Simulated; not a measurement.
# C3H10O2Si: what the fields show

Input file:

```
crystal:
  periodic: [false, false, false]
  atoms:
    - { symbol: Si, position_ang: [0.0, 0.0, 0.0] }
    - { symbol: O, position_ang: [0.0, 0.0, 1.68] }
    - { symbol: C, position_ang: [-1.1112, -0.3437, 2.4945] }
    - { symbol: H, position_ang: [-1.814, -0.9775, 1.9143] }
    - { symbol: H, position_ang: [-0.7584, -0.9037, 3.3856] }
    - { symbol: H, position_ang: [-1.6313, 0.5809, 2.8212] }
    - { symbol: C, position_ang: [1.7634, 0.0, -0.6227] }
    - { symbol: H, position_ang: [2.1111, -1.0463, -0.7509] }
    - { symbol: H, position_ang: [1.8119, 0.5276, -1.5981] }
    - { symbol: H, position_ang: [2.4154, 0.5187, 0.1108] }
    - { symbol: C, position_ang: [-0.8808, 1.5259, -0.6227] }
    - { symbol: H, position_ang: [-1.9334, 1.2723, -0.8671] }
    - { symbol: H, position_ang: [-0.8624, 2.3106, 0.1622] }
    - { symbol: H, position_ang: [-0.3704, 1.9025, -1.5336] }
    - { symbol: O, position_ang: [-0.7913, -1.3709, -0.5594] }
    - { symbol: H, position_ang: [-1.2459, -1.8365, 0.2129] }
basis:
  gaussian: { orbitals: "6-31G" }
hamiltonian:
  xc: b3lyp
relax:
  f_tol: 0.02
  max_steps: 40
output:
  orbitals: {}
```

Launched as:

```sh
dft run input.yaml --threads 1 --pin off --max-ram 2048MiB --backend cpu --events-out ev --progress --plain --runs-dir out
```

The fields are those of the run's last geometry, not of the input's.

Computed with RKS B3LYP/6-31G.

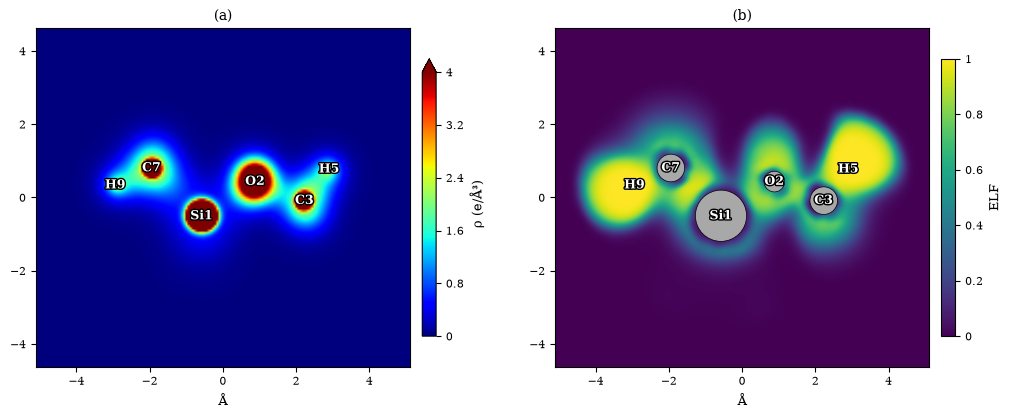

Figure 1. (a) total electron density; (b) electron localisation function on the plane of atoms O2, Si1 and C7. Grey discs cover the atomic cores in the ELF map.

**What do the fields say about this system?**

The section cuts through Si, O, C and H sites. C–O (1.45 Å): ρ at the midpoint is about 1.7 e/Å³, with its minimum of 1.5 e/Å³ about 0.6 Å from C; the ELF peaks at about 0.85 between the atoms (a polar covalent bond). Si–O (1.73 Å): ρ at the midpoint is about 0.82 e/Å³; the ELF peaks at about 0.85 between the atoms; a polar covalent bond. C–Si (1.89 Å): ρ is about 0.84 e/Å³ halfway; the ELF peaks at about 0.95 between the atoms: a shared electron pair. C–H (1.09 Å): ρ at the midpoint is about 1.9 e/Å³; the ELF climbs to about 1 towards the hydrogen, as it does in any bond to H (an ordinary covalent bond to hydrogen). The ELF also peaks beside O2, away from the bonds: lone-pair regions.

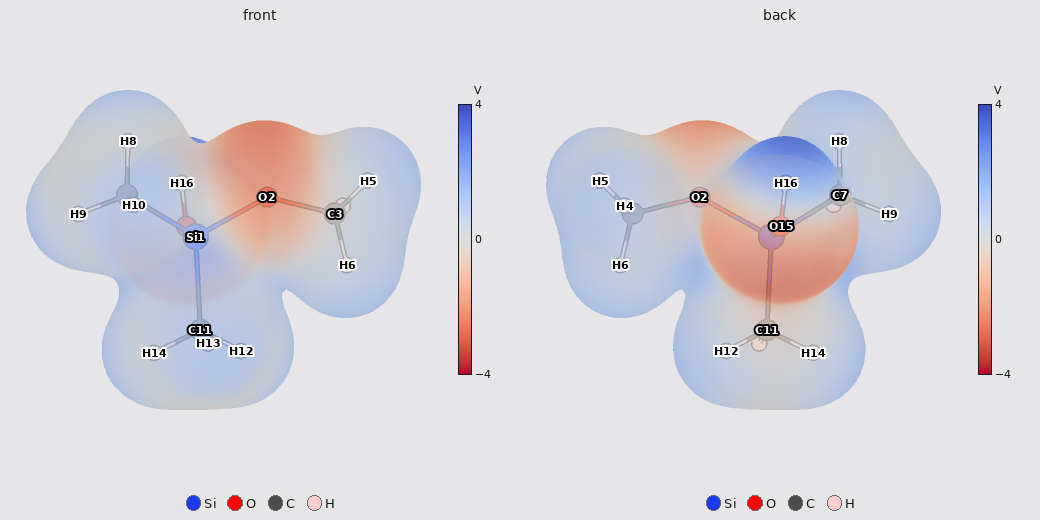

Figure 2. The molecular electrostatic potential painted on the density surface at 0.004 e/bohr³, seen from the front and from behind; red is negative and blue positive.

**Which sites attract a positive test charge, and which a negative one?**

A positive charge is drawn to the negative regions and a negative charge to the positive ones. The most negative region (about −2.4 V, or −55 kcal/mol for a unit charge) lies over O15, the most positive (about +3.0 V, or +69 kcal/mol for a unit charge) over H16. O15 is a likely acceptor of a hydrogen bond.

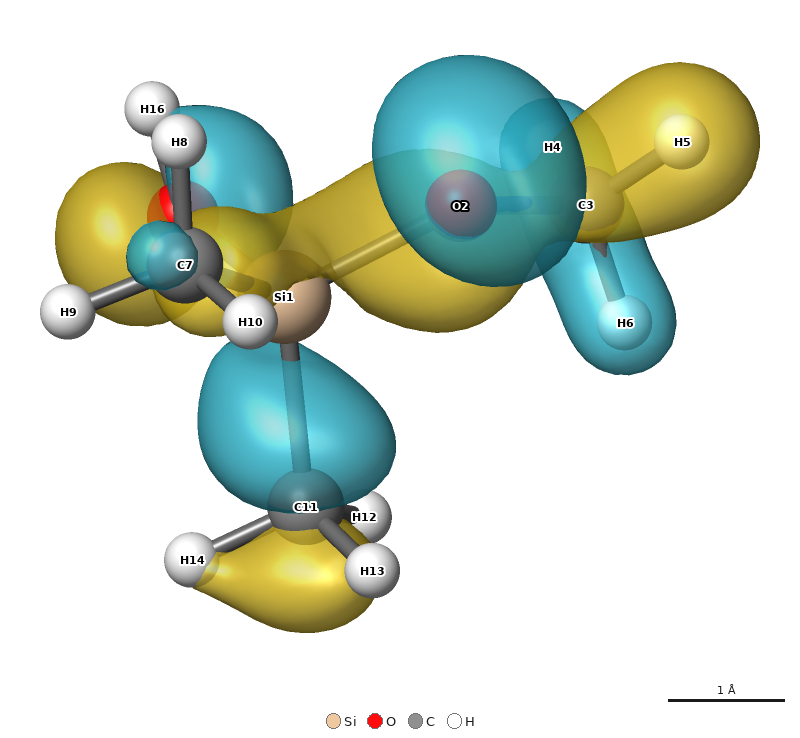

Figure 3. The HOMO−1 at ±0.1 Å⁻³ᐟ² (yellow and cyan are the two phases), seen at a tilt.

**Where does this orbital lie, and at what energy?**

By Hirshfeld shares it lies mainly on O2 (about 50 %), O15 (about 15 %), C11 (about 10 %), Si1 (about 10 %) and C3 (about 10 %). Its energy is −7.55 eV.

Run time: the B3LYP/6-31G relaxation behind this (16 atoms in its input) needed 1.7 min on one thread of Arm Neoverse V1, with a peak memory of 0.19 GiB. The host was shared, and the program was a development build.
